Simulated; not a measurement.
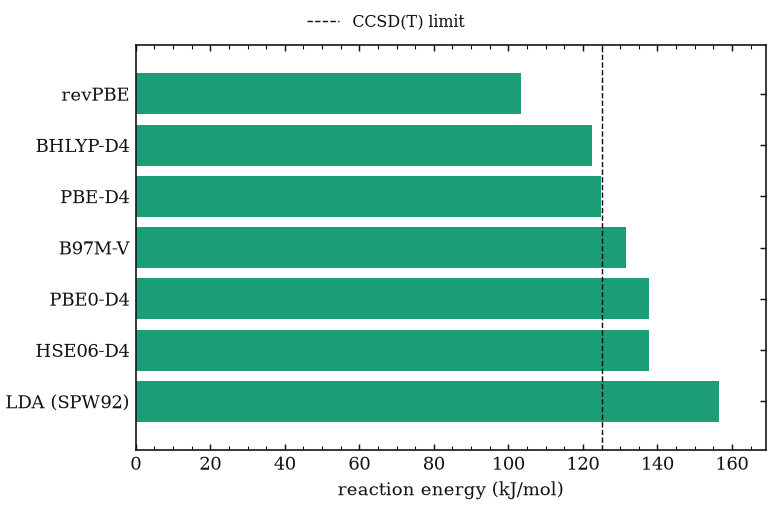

Electronic reaction energy of GeSiH₅F ([F][GeH2][SiH3]) → GeHF ([F][GeH]) [singlet] + SiH₄ ([SiH4]) (SMILES in brackets) at several levels (functionals in def2-TZVPP unless a basis is named), isolated molecules at PBE0-D4 triple-zeta geometries, minima by their frequencies, no zero-point or thermal terms. The line is frozen-core CCSD(T) at the basis limit (MP2 extrapolated from triple and quadruple zeta, plus CCSD(T) less MP2 in a smaller set). No dispersion term is added to revPBE. The limit lies 5.3 kJ/mol from CCSD(T)/def2-TZVPP, so the line itself is uncertain by a part of that.

Which level comes closest to the line (CCSD(T) limit), and which misses most?

Answer. Closest PBE-D4 (124.8 kJ/mol), against 125.1 kJ/mol; farthest LDA (SPW92) (156.6 kJ/mol).

What range do the values span, the line included?

Answer. From 103.3 kJ/mol (revPBE) to 156.6 kJ/mol (LDA (SPW92)).

Note: no scalar relativity up to krypton; outer-core shells are correlated without core-valence functions, which makes the correlated values less sure.
